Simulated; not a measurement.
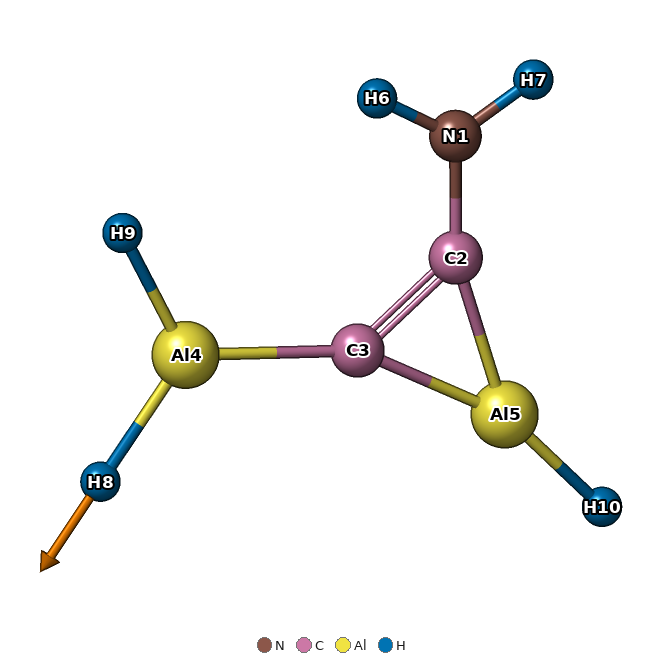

The arrows show one normal mode. Harmonic vibrations computed with RKS PBE0-D4/def2-TZVP at a stationary point of the same level.

### Describe the motion.

Mostly Al–H stretching.

### At what wavenumber does it lie?

1909 cm⁻¹; it is mode 21 of 24 counted from the lowest.

The PBE0-D4/def2-TZVP vibrational analysis behind this (10 atoms in its input) took 4.2 min on 2 threads of Arm Neoverse V1. The host was shared, and the program was a development build.
